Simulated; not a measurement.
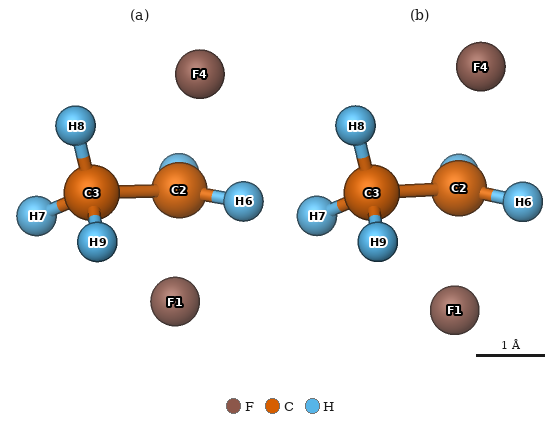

The structure of C2H5F2 (charge −1) (coarse preliminary run) before (left) and after (right) a saddle-point search, at one scale.

A ball-and-stick model, seen at a tilt.

The reaction that was planned forms C2–F4 and breaks F1–C2 (atoms numbered from 1 in input order).

The calculation used an electronic-structure code, RKS PBE0-D4/def2-SVPD.

Input file:
```yaml
crystal:
  periodic: [false, false, false]
  atoms:
    - {symbol: F, position_ang: [-1.758595, -0.448449, -0.407077]}
    - {symbol: C, position_ang: [-0.260707, -0.447536, 0.385518]}
    - {symbol: C, position_ang: [0.333658, 0.600805, -0.526376]}
    - {symbol: F, position_ang: [1.184183, -0.638616, 1.376227]}
    - {symbol: H, position_ang: [-0.144400, -1.500927, 0.153756]}
    - {symbol: H, position_ang: [-0.755297, -0.154477, 1.305467]}
    - {symbol: H, position_ang: [0.298805, 0.249062, -1.567851]}
    - {symbol: H, position_ang: [1.370311, 0.819941, -0.242601]}
    - {symbol: H, position_ang: [-0.267957, 1.520199, -0.476963]}
basis:
  gaussian: {orbitals: def2-SVPD}
total_charge: -1
hamiltonian: {xc: pbe0, dispersion: d4}
saddle:
  f_tol: 0.04
  max_steps: 70
  order_check: false
  mode_guess:
    - [-0.8839, -0.0005, -0.4677]
    - [1.7038, -0.1079, 1.0299]
    - [0.0000, 0.0000, 0.0000]
    - [-0.8199, 0.1084, -0.5622]
    - [0.0000, 0.0000, 0.0000]
    - [0.0000, 0.0000, 0.0000]
    - [0.0000, 0.0000, 0.0000]
    - [0.0000, 0.0000, 0.0000]
    - [0.0000, 0.0000, 0.0000]
```

Summarise the run.

Answer. The search converged after 6 steps with a largest force component of 0.00035 eV/Å and a curvature of −11.71 eV/Å² along the mode that it followed. The atom that moves furthest after the best rigid fit is F1 (0.13 Å). Largest moves by element: F 0.13 Å, C 0.03 Å, H 0.01 Å. Some distances before and after: F1–C2 1.695 → 1.858 Å, C2–F4 1.762 → 1.848 Å, C2–C3 1.511 → 1.498 Å.

Timing: the run behind this (9 atoms in its input) took 21 s of wall time on 4 threads (processor not recorded). The program was a development build.
